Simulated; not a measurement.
## CoSn$_{3}$: single-point calculation

System: CoSn$_{3}$ (Fm-3m, 4 atoms in the cell).
Method: DFT, r2SCAN, plane waves, PAW, spin-polarised.

The structure was made by swapping elements on the sites of another compound; it need not be a known phase. Figures and captions count atoms from 1; the log counts them from 0 in places.

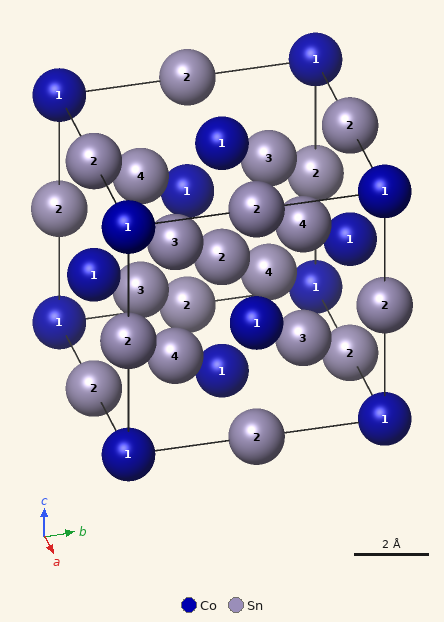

Figure 1. The structure (spheres-only view of the cell 4 times as large as that of the calculation, set on its symmetry axes, seen at an oblique angle; atoms are numbered from 1 in the order of the input). An atom can appear more than once, as a periodic image.

Results in brief:

- outcome: converged
- space group (tolerance 0.01 Å): Fm-3m (225)
- electrons treated: 59
- free energy: −23245.1400 eV
- Fermi energy: 11.762 eV
- gap on the k-point mesh: none (metallic)
- net moment of the cell: 1.96 μB
- integrated absolute moment: 2.22 μB
- pressure: 0.01 GPa
- largest force (length of the vector): under 0.001 eV/Å
- hardware: 1 thread of Intel Xeon (Granite Rapids), 32 GiB of memory available, shared host
- wall time: 75 s
- peak memory: 1 GiB

Settings chosen away from the usual ones: scf.occupations.width removed; scf.occupations.method set to tetrahedron (from gaussian). Warnings of the run: the state was not tested for a lower one; forces and stress from tetrahedron occupations may miss the slope of the energy.

Input file:
```yaml
crystal:
  lattice:
    - [0.0, 3.6031323752, 3.6031323752]
    - [3.6031323752, 0.0, 3.6031323752]
    - [3.6031323752, 3.6031323752, 0.0]
  atoms:
    - { symbol: Co, position: [0.0, 0.0, 0.0], spin: 2.03 }
    - { symbol: Sn, position: [0.5, 0.5, 0.5] }
    - { symbol: Sn, position: [0.25, 0.25, 0.25] }
    - { symbol: Sn, position: [0.75, 0.75, 0.75] }
basis:
  ecutwfc: 500
kpoints:
  mp_grid: { grid: [12, 12, 12] }
hamiltonian:
  xc: r2scan
scf:
  occupations: { method: tetrahedron }
output:
  forces: true
  eigenvalues: true
  stress: true
magnetization:
  spin_polarized: true
```

Command:
```bash
dft run input.yaml --threads 1 --pin off --max-ram 3072MiB --backend cpu --events-out ev --progress --plain --runs-dir out
```

What the program printed:
```
Warning: output.forces, output.stress, relax.cell or npt_langevin: where a Kohn–Sham band that disperses or a degenerate level is filled in part under the method tetrahedron, the forces or the stress that this run publishes need not agree with its energy (scf.occupations.method in the input reference, under Limitations); prefer a smearing scheme for the forces or the stress
Engine: dft, x86_64-unknown-linux-gnu
Pseudopotentials: kind: paw
Pseudopotential: Co, paw, valence charge 17, recommended cutoff 500 eV (meta_gga), Co.paw
Pseudopotential: Sn, paw, valence charge 14, recommended cutoff 500 eV (meta_gga), Sn.paw
Functional definition: r2SCAN
  parameter k0 = 0.174
  parameter k1 = 0.065
  parameter a1 = 4.9479
  exchange = r2scan_x(k0 = k0, k1 = k1, a1 = a1)
  correlation = r2scan_c
Crystal: 4 atoms, lattice volume = 93.556 Å³
Basis set: ecut = 500 eV, 2421 PW (Γ), exchange–correlation on 160×160×160 points (64 copies of the dense FFT grid, shifted against one another)
Bands: 37, of which v1, the nominal top of the filled ones, is band 30 counted from 1 (29 counted from 0)
Symmetry: 48 space group operations
Space group: Fm-3m (ITA 225), of the structure as read, at distance tolerance 4.5e-5 Å
Magnetic group: BNS 225.116 (UNI 1618), of the structure as read, at distance tolerance 4.5e-5 Å
k-points: 72 of 1728
Non-local potential: Co, projectors of the file, l = 0: 3, l = 1: 2, l = 2: 3, l = 3: 1
Non-local potential: Sn, projectors of the file, l = 0: 2, l = 1: 2, l = 2: 2, l = 3: 2
PAW form: soft (Blöchl's): semilocal exchange-correlation on the pseudo side does not see the compensation charge
PAW frozen core: Co, regenerated for the run's functional (the file was generated under x = pbe(κ = 0.804, μ = 0.2195149727645171), c = pbe(β = 0.06672455060314922))
PAW frozen core: Sn, regenerated for the run's functional (the file was generated under x = pbe(κ = 0.804, μ = 0.2195149727645171), c = pbe(β = 0.06672455060314922))
PAW one-centre angular grid: Co, 590 points (default); XC on 160 Gauss nodes
PAW one-centre angular grid: Sn, 590 points (default); XC on 249 of its mesh's 2787 points in the sphere
Initial density: superposition of atomic densities (chi_scale 0.1, normalization cell)
Starting moments: Σ|m| = 2.03 μB on 1 of 4 sites
Initial wavefunctions: pseudopotential atomic-orbital guess
Functional: x = r2scan, c = r2scan; τ floored in thin density (d = 2e-4 eV/Å³)
SCF iter   1: F=—  HF=-23247.733522 eV  |F-HF|=—  |Δ(HF+E_count)|=         —  Δρ=1.78e-1 (↑4.13e-2 ↓1.78e-1)  dr2=4.32e1  dr2_τ=2.16e-1  dr2_m=4.19e0  M=0.392 μB ∫|m|=0.502 μB  β_m=0.30  ethr=3.10e-3  ⟨swp⟩=6.7  Hψ=21567  notcnv=0
preconditioner: auto → Kerker (q_TF=auto, 2.527 Å⁻¹)  [metal: no gap  n_scr=26 (ndim 8)  ℏωp=27.4 eV  f_vac=0.000]
spin=Collinear: Kerker preconditioning applied to the charge; magnetization (m = ρ↑ − ρ↓) channel mixes plain (no charge-response kernel on spin).
SCF iter   2: F=—  HF=-23247.141458 eV  |F-HF|=—  |Δ(HF+E_count)|=   5.92e-1  Δρ=1.82e-1 (↑6.98e-2 ↓1.82e-1)  dr2=4.29e1  dr2_τ=9.20e-2  dr2_m=2.87e0  M=2.588 μB ∫|m|=2.944 μB  β_m=1.00  ethr=3.10e-3  ⟨swp⟩=3.2  Hψ=12868  notcnv=0  defer=253  κ⁻¹=1.0e0(r=1)
SCF iter   3: F=—  HF=-23243.886890 eV  |F-HF|=—  |Δ(HF+E_count)|=    3.25e0  Δρ=6.79e-2 (↑3.78e-2 ↓6.79e-2)  dr2=2.00e0  dr2_τ=3.44e-1  dr2_m=2.34e0  M=1.156 μB ∫|m|=1.802 μB  β_m=0.30  ethr=3.10e-3  ⟨swp⟩=3.0  Hψ=11980  notcnv=0  defer=236  κ⁻¹=2.5e-5(r=2)
SCF iter   4: F=—  HF=-23244.353487 eV  |F-HF|=—  |Δ(HF+E_count)|=   4.67e-1  Δρ=2.55e-2 (↑2.55e-2 ↓6.69e-3)  dr2=3.00e-1  dr2_τ=2.40e-2  dr2_m=1.67e-1  M=1.644 μB ∫|m|=2.253 μB  β_m=1.00  ethr=3.10e-3  ⟨swp⟩=2.0  Hψ=7210  notcnv=0  defer=251  κ⁻¹=2.5e-5(r=3)
SCF iter   5: F=—  HF=-23244.710745 eV  |F-HF|=—  |Δ(HF+E_count)|=   3.57e-1  Δρ=2.14e-2 (↑6.11e-3 ↓2.14e-2)  dr2=7.90e-1  dr2_τ=5.42e-3  dr2_m=5.30e-2  M=1.711 μB ∫|m|=2.416 μB  β_m=1.00  ethr=5.09e-4  ⟨swp⟩=2.4  Hψ=10186  notcnv=0  defer=250  κ⁻¹=1.9e-6(r=4)
SCF iter   6: F=—  HF=-23244.700899 eV  |F-HF|=—  |Δ(HF+E_count)|=   9.85e-3  Δρ=1.53e-2 (↑1.11e-2 ↓1.53e-2)  dr2=6.25e-1  dr2_τ=5.19e-3  dr2_m=4.45e-3  M=1.731 μB ∫|m|=2.462 μB  β_m=1.00  ethr=5.09e-4  ⟨swp⟩=2.1  Hψ=6450  notcnv=0  defer=238  κ⁻¹=1.6e-6(r=5)
SCF iter   7: F=—  HF=-23244.708728 eV  |F-HF|=—  |Δ(HF+E_count)|=   7.83e-3  Δρ=7.87e-3 (↑7.87e-3 ↓3.28e-3)  dr2=6.73e-2  dr2_τ=2.76e-3  dr2_m=1.32e-2  M=1.658 μB ∫|m|=2.370 μB  β_m=0.30  ethr=5.09e-4  ⟨swp⟩=2.0  Hψ=6171  notcnv=0  defer=239  κ⁻¹=4.5e-7(r=6)
SCF iter   8: F=—  HF=-23244.775749 eV  |F-HF|=—  |Δ(HF+E_count)|=   6.70e-2  Δρ=2.00e-2 (↑8.40e-3 ↓2.00e-2)  dr2=6.95e-1  dr2_τ=3.15e-3  dr2_m=3.12e-2  M=1.842 μB ∫|m|=2.529 μB  β_m=1.00  ethr=1.14e-4  ⟨swp⟩=2.0  Hψ=6675  notcnv=0  defer=244  κ⁻¹=4.4e-7(r=7)
SCF iter   9: F=—  HF=-23244.821305 eV  |F-HF|=—  |Δ(HF+E_count)|=   4.56e-2  Δρ=2.38e-2 (↑1.28e-2 ↓2.38e-2)  dr2=1.17e0  dr2_τ=9.45e-3  dr2_m=2.70e-2  M=1.980 μB ∫|m|=2.617 μB  β_m=1.00  ethr=1.14e-4  ⟨swp⟩=2.0  Hψ=7910  notcnv=0  defer=244  κ⁻¹=1.5e-8(r=8)
SCF iter  10: F=—  HF=-23244.861059 eV  |F-HF|=—  |Δ(HF+E_count)|=   3.98e-2  Δρ=1.82e-2 (↑1.61e-2 ↓1.82e-2)  dr2=9.78e-1  dr2_τ=1.09e-2  dr2_m=3.68e-3  M=2.019 μB ∫|m|=2.602 μB  β_m=1.00  ethr=1.14e-4  ⟨swp⟩=2.0  Hψ=6399  notcnv=0  defer=242  κ⁻¹=1.1e-7(r=8)
SCF iter  11: F=—  HF=-23244.928780 eV  |F-HF|=—  |Δ(HF+E_count)|=   6.77e-2  Δρ=1.76e-2 (↑1.61e-2 ↓1.76e-2)  dr2=9.39e-1  dr2_τ=9.51e-3  dr2_m=1.43e-3  M=2.056 μB ∫|m|=2.585 μB  β_m=1.20  ethr=1.14e-4  ⟨swp⟩=1.7  Hψ=6051  notcnv=0  defer=237
Mixer restart at iter 11: flushing history
spin-set hold released at iteration 11 (site moments contracting): the magnetisation degrees of freedom join the quasi-Newton model from the next iteration; the mixer history was flushed
SCF iter  12: F=—  HF=-23244.977208 eV  |F-HF|=—  |Δ(HF+E_count)|=   4.84e-2  Δρ=2.89e-2 (↑6.96e-3 ↓2.89e-2)  dr2=4.31e-1  dr2_τ=4.02e-3  dr2_m=1.83e-1  M=1.749 μB ∫|m|=2.254 μB  β_m=1.20  ethr=1.14e-4  ⟨swp⟩=3.0  Hψ=10975  notcnv=0  defer=234  κ⁻¹=1.0e0(r=1)
SCF iter  13: F=—  HF=-23244.985286 eV  |F-HF|=—  |Δ(HF+E_count)|=   8.08e-3  Δρ=7.40e-3 (↑5.39e-3 ↓7.40e-3)  dr2=3.53e-2  dr2_τ=7.88e-4  dr2_m=9.68e-4  M=1.862 μB ∫|m|=2.351 μB  β_m=1.20  ethr=1.14e-4  ⟨swp⟩=2.8  Hψ=11583  notcnv=0  defer=229  κ⁻¹=1.6e-2(r=2)
SCF iter  14: F=—  HF=-23245.040674 eV  |F-HF|=—  |Δ(HF+E_count)|=   5.54e-2  Δρ=5.66e-3 (↑4.58e-3 ↓5.66e-3)  dr2=3.07e-2  dr2_τ=5.34e-4  dr2_m=3.01e-4  M=1.893 μB ∫|m|=2.335 μB  β_m=1.20  ethr=5.98e-5  ⟨swp⟩=2.1  Hψ=6413  notcnv=0  defer=229  κ⁻¹=4.4e-4(r=3)
SCF iter  15: F=—  HF=-23245.132149 eV  |F-HF|=—  |Δ(HF+E_count)|=   9.15e-2  Δρ=2.21e-3 (↑8.78e-4 ↓2.21e-3)  dr2=2.03e-3  dr2_τ=6.82e-5  dr2_m=1.36e-3  M=1.969 μB ∫|m|=2.223 μB  β_m=1.20  ethr=5.20e-5  ⟨swp⟩=3.0  Hψ=10719  notcnv=0  defer=229  κ⁻¹=6.4e-5(r=4)
SCF iter  16: F=—  HF=-23245.138096 eV  |F-HF|=—  |Δ(HF+E_count)|=   5.95e-3  Δρ=1.21e-3 (↑7.13e-4 ↓1.21e-3)  dr2=2.02e-3  dr2_τ=4.22e-5  dr2_m=3.30e-4  M=1.954 μB ∫|m|=2.237 μB  β_m=1.20  ethr=3.44e-6  ⟨swp⟩=3.0  Hψ=12107  notcnv=0  defer=225  κ⁻¹=5.5e-5(r=5)
SCF iter  17: F=—  HF=-23245.138530 eV  |F-HF|=—  |Δ(HF+E_count)|=   4.34e-4  Δρ=9.68e-4 (↑6.26e-4 ↓9.68e-4)  dr2=1.31e-3  dr2_τ=1.64e-5  dr2_m=9.52e-5  M=1.962 μB ∫|m|=2.224 μB  β_m=1.20  ethr=3.43e-6  ⟨swp⟩=2.5  Hψ=8787  notcnv=0  defer=225  κ⁻¹=2.3e-5(r=6)
SCF iter  18: F=—  HF=-23245.139719 eV  |F-HF|=—  |Δ(HF+E_count)|=   1.19e-3  Δρ=4.92e-4 (↑2.12e-4 ↓4.92e-4)  dr2=2.73e-4  dr2_τ=2.32e-6  dr2_m=3.85e-5  M=1.952 μB ∫|m|=2.230 μB  β_m=1.20  ethr=2.23e-6  ⟨swp⟩=2.5  Hψ=9131  notcnv=0  defer=225  κ⁻¹=1.5e-6(r=7)
SCF iter  19: F=—  HF=-23245.139933 eV  |F-HF|=—  |Δ(HF+E_count)|=   2.14e-4  Δρ=4.77e-4 (↑1.83e-4 ↓4.77e-4)  dr2=2.90e-4  dr2_τ=2.48e-6  dr2_m=2.29e-5  M=1.954 μB ∫|m|=2.226 μB  β_m=1.20  ethr=4.63e-7  ⟨swp⟩=2.5  Hψ=10354  notcnv=0  defer=225  κ⁻¹=1.4e-6(r=8)
SCF iter  20: F=—  HF=-23245.140002 eV  |F-HF|=—  |Δ(HF+E_count)|=   6.96e-5  Δρ=3.44e-4 (↑7.69e-5 ↓3.44e-4)  dr2=1.30e-4  dr2_τ=8.12e-7  dr2_m=1.82e-5  M=1.955 μB ∫|m|=2.224 μB  β_m=1.20  ethr=4.63e-7  ⟨swp⟩=2.0  Hψ=5981  notcnv=0  defer=225  κ⁻¹=2.4e-6(r=8)
SCF iter  21: F=—  HF=-23245.140023 eV  |F-HF|=—  |Δ(HF+E_count)|=   2.04e-5  Δρ=1.06e-4 (↑3.71e-5 ↓1.06e-4)  dr2=1.23e-5  dr2_τ=9.07e-8  dr2_m=3.07e-6  M=1.956 μB ∫|m|=2.223 μB  β_m=1.20  ethr=2.21e-7  ⟨swp⟩=2.1  Hψ=6606  notcnv=0  defer=225  κ⁻¹=1.4e-5(r=8)
SCF iter  22: F=—  HF=-23245.140021 eV  |F-HF|=—  |Δ(HF+E_count)|=   2.08e-6  Δρ=3.37e-5 (↑3.22e-5 ↓3.37e-5)  dr2=1.20e-6  dr2_τ=3.40e-8  dr2_m=1.74e-8  M=1.955 μB ∫|m|=2.223 μB  β_m=1.20  ethr=2.09e-8  ⟨swp⟩=2.6  Hψ=8997  notcnv=0  defer=225  κ⁻¹=3.5e-6(r=8)
SCF iter  23: F=—  HF=-23245.140027 eV  |F-HF|=—  |Δ(HF+E_count)|=   6.37e-6  Δρ=1.52e-5 (↑1.29e-5 ↓1.52e-5)  dr2=3.36e-7  dr2_τ=1.27e-8  dr2_m=1.11e-8  M=1.955 μB ∫|m|=2.224 μB  β_m=1.20  ethr=2.03e-9  ⟨swp⟩=2.6  Hψ=10563  notcnv=0  defer=225  κ⁻¹=9.8e-6(r=8)
SCF iter  24: F=—  HF=-23245.140028 eV  |F-HF|=—  |Δ(HF+E_count)|=   5.91e-7  Δρ=8.47e-6 (↑8.47e-6 ↓7.08e-6)  dr2=9.79e-8  dr2_τ=3.07e-9  dr2_m=9.66e-9  M=1.955 μB ∫|m|=2.224 μB  β_m=1.20  ethr=1.69e-10  ⟨swp⟩=7.0  Hψ=27142  notcnv=0  κ⁻¹=6.9e-6(r=8)
SCF iter  25: F=-23245.140028 eV  HF=-23245.140028 eV  |F-HF|=4.92e-8  |Δ(HF+E_count)|=   5.86e-8  Δρ=7.74e-6 (↑3.94e-6 ↓7.74e-6)  dr2=6.04e-8  dr2_τ=8.35e-10  dr2_m=5.03e-9  M=1.955 μB ∫|m|=2.224 μB  ethr=1.66e-10  ⟨swp⟩=4.0  Hψ=16854  notcnv=0
SCF 1 converged in 25 iterations: F = -23245.140028 eV  dr2 = 6.04e-8
  greatest PAW one-centre occupation: 1.006 electrons in one spin orbital (limit 2), on the Co atom at site 0 (counted from 0), in its partial waves of l = 1
```

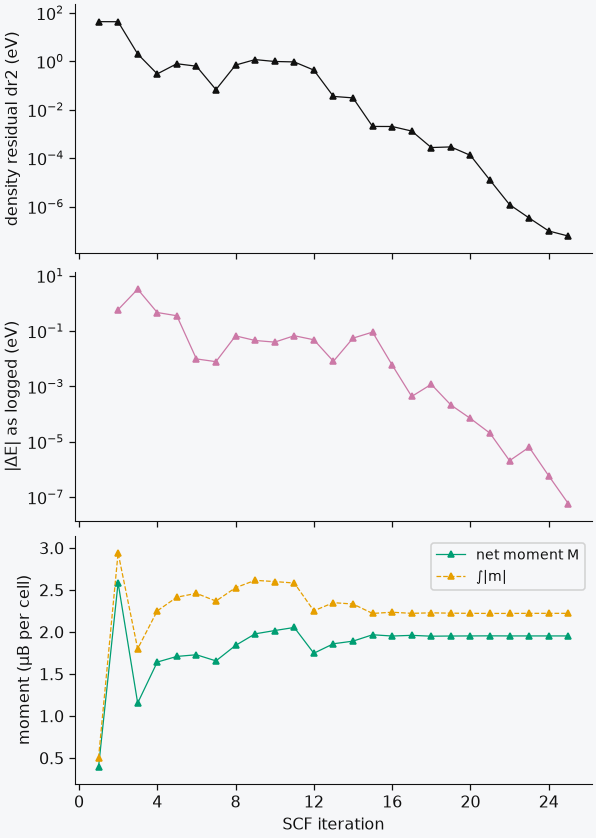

Figure 2. Convergence of the self-consistent field: density residual dr2, size of the energy change and magnetic moment against the SCF iteration. The residual falls unevenly and jumps up by a factor of two or more 2 times on the way down. The net moment goes from 0.4 to 2.0 μB per cell, with excursions between 0.4 and 2.6 on the way.

```
this state was not tested for a lower state beside it, because cold or Methfessel-Paxton smearing, or corrected tetrahedra, fill the levels in a way that the test cannot read (fill_not_monotonic; see scf.lower_state_search)
SCF converged after 25 iterations
Magnetization: 1.9553 μB (30.4777 up, 28.5223 down)
Absolute magnetization: 2.2241 μB (∫|ρ↑−ρ↓|, with the PAW one-centre terms)
Spin contamination: 0.1722 ħ² per cell (⟨S²⟩ above its minimum at these occupations)
Per-site moments (μB) at R_I (Å): [(2.0656736889125313, 1.2871667201750623), (-0.012051772207812885, 1.2871667201750623), (-0.022943245437150983, 1.2871667201750623), (-0.022943245437150567, 1.2871667201750623)]
Free energy (F): -23245.140028 eV
Harris-Foulkes:  -23245.140028 eV  (|F-HF|=4.92e-8)
Internal energy: -23245.140011 eV  (E = F + TS)
E sigma→0 (E₀):  -23245.140028 eV
Entropy (-TS):   -0.000016 eV (-0.004 meV/atom)
Fermi energy:    11.762204 eV
--- Per-component energies (eV) ---
  E_band       = -619.825077
  E_kinetic    = 1005.920848
  E_local      = -6084.949487  (includes V_loc(G=0)·N_el)
  E_nonlocal   = 370.607763
  E_hartree    = 3099.502179
  E_xc         = -1278.662095
  E_vxc        = -539.271478  (∫ρ·V_xc dr)
  E_paw        = -14006.181554  (= ΣΔE_a)
  E_vpaw       = -1605.968374  (= ΣTr[D̂ρ^β])
  E_aug_tail   = 0.000030  (compensation charges beyond the density's cutoff)
  E_vtau       = 34.816922  (kinetic-family band-sum trace: ∫τ·v_τ [+ j·A + Jᵃ·Aᵃ] dr)
  E_ewald      = -6353.288449
  E_core_change = 1.910753  (= ΣΔE_core)
  E_smearing   = -0.000016  (= −TS)
  E_closure    = 0.000000  (closes the sum)
  Σ components = -23245.140028   (vs F -23245.140028, Δ=0.00e0)
--- Forces (eV/Å), atoms counted from 1 ---
  atom   1  Co    -0.00000000     0.00000000     0.00000000
  atom   2  Sn     0.00000000     0.00000000    -0.00000000
  atom   3  Sn     0.00000000     0.00000000     0.00000000
  atom   4  Sn    -0.00000000    -0.00000000     0.00000000
  max |Σ_I F_I| component: 4.63e-18 eV/Å
--- Stress (GPa, compression-positive) ---
        0.008447       0.000000       0.000000
       -0.000000       0.008447       0.000000
        0.000000       0.000000       0.008447
  P = ⅓ Tr σ = 0.0084 GPa (0.084 kbar)
--- Band table (eV; the first three rows and the last of 144) ---
  k-point 0 ↑: bands = ["-88.4834", "-50.3416", "-50.3416", "-50.3416", "-10.6648", "-10.6648", "-10.6648", "-10.6594", "-10.6594", "-10.5448", "-10.5448", "-10.5448", "-10.4622", "-10.4622", "-10.4344", "-10.4344", "-10.4059", "-10.4059", "-10.4059", "-0.0560", "7.0900", "7.9921", "7.9921", "8.3511", "8.3511", "8.3511", "8.7837", "10.6274", "10.6274", "10.6274", "11.3965", "11.3965", "11.3965", "13.1476", "13.1476", "13.1476", "14.5125"]
  k-point 1 ↑: bands = ["-88.4834", "-50.3416", "-50.3416", "-50.3416", "-10.6674", "-10.6674", "-10.6667", "-10.6562", "-10.6562", "-10.5427", "-10.5427", "-10.5387", "-10.4629", "-10.4629", "-10.4374", "-10.4374", "-10.4104", "-10.4045", "-10.4045", "0.0087", "6.7871", "7.9761", "7.9761", "8.2910", "8.3506", "8.3506", "8.6746", "10.5217", "10.5217", "10.5661", "11.5040", "11.5040", "11.8261", "13.0197", "13.1140", "13.1140", "15.1339"]
  k-point 2 ↑: bands = ["-88.4834", "-50.3416", "-50.3416", "-50.3416", "-10.6741", "-10.6741", "-10.6699", "-10.6470", "-10.6470", "-10.5371", "-10.5371", "-10.5238", "-10.4655", "-10.4655", "-10.4451", "-10.4451", "-10.4228", "-10.4015", "-10.4015", "0.2024", "6.0635", "7.7338", "7.9188", "7.9188", "8.3707", "8.3707", "9.0525", "10.3528", "10.3528", "10.3919", "11.5271", "11.5271", "12.0566", "13.2585", "13.2585", "13.8100", "16.3442"]
  k-point 71 ↓: bands = ["-85.1530", "-47.1316", "-47.1316", "-47.1316", "-10.7055", "-10.6811", "-10.6811", "-10.6094", "-10.5855", "-10.5368", "-10.5368", "-10.5153", "-10.5005", "-10.4874", "-10.4704", "-10.4704", "-10.4243", "-10.4243", "-10.3762", "3.2480", "3.5206", "3.5206", "6.1969", "9.5589", "9.5589", "10.1694", "11.4429", "11.4633", "11.4633", "11.7627", "12.8626", "13.5631", "15.6180", "16.2550", "16.7704", "16.7704", "19.0407"]
```

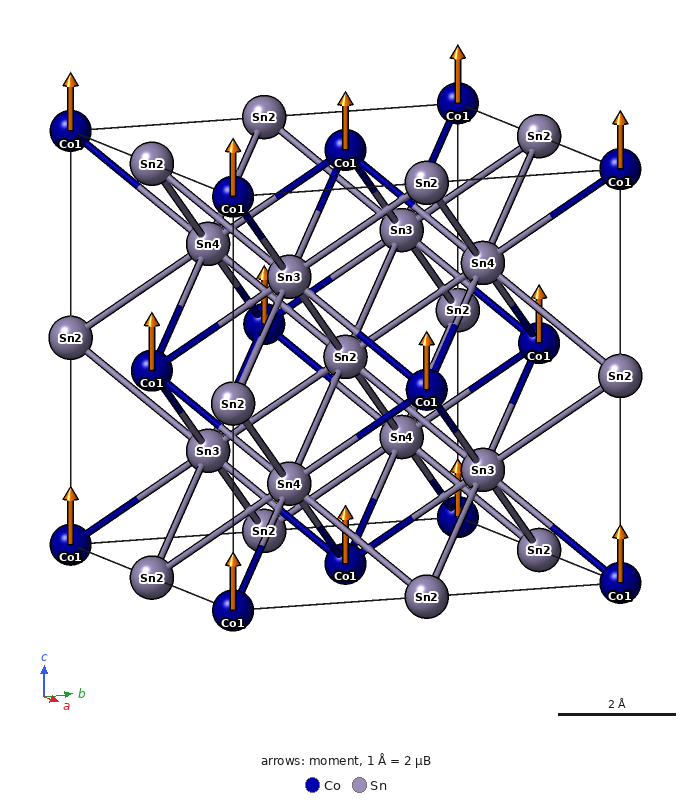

Figure 3. Magnetic moments of the sites as orange arrows (ball-and-stick view of the cell 4 times as large as that of the calculation, set on its symmetry axes, seen slightly off an axis; atoms are numbered from 1 in the order of the input); small moments hardly show. The run is collinear, so the axis drawn is arbitrary. Site moments: Co1 (2.07 μB). They are counted near the atoms and needn't add up to the moment of the cell.

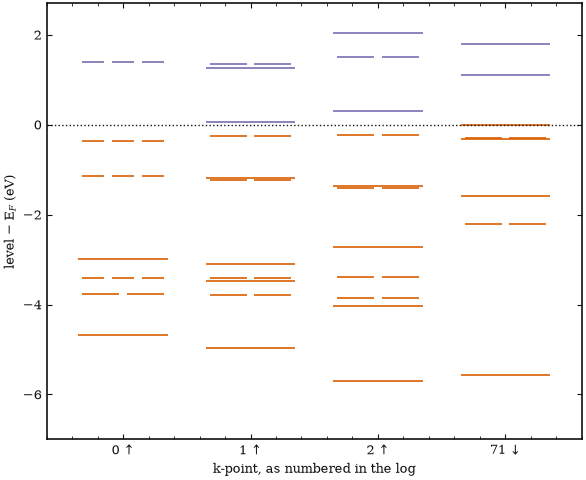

Figure 4. Kohn–Sham levels near the Fermi level (dotted) at the few k-points that the log prints; levels within 0.02 eV of each other stand side by side. The system is metallic on the full mesh.
